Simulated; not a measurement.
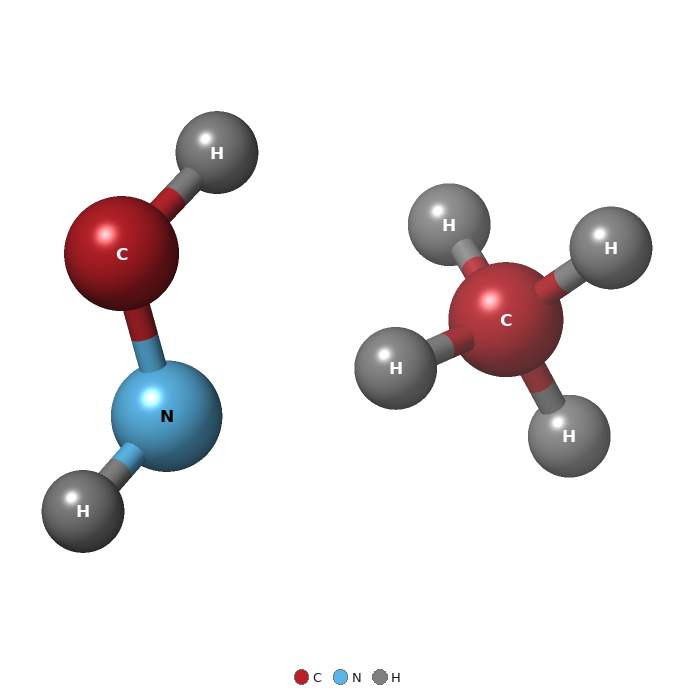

The species has charge −1 and is a spin singlet. The computed structure is the end point of a PBE0-D4/def2-TZVPD optimisation. No frequency run is at hand to confirm it as a minimum. Properties computed with RKS PBE0-D4/def2-TZVPPD.

Estimate the dispersion correction.

Answer. −8.7 kJ/mol.

Timing: the PBE0-D4/def2-TZVPPD run behind this (9 atoms in its input) took 2.4 s on 2 threads of Arm Neoverse V2. The host was shared, so the time is rough. The program was a development build.
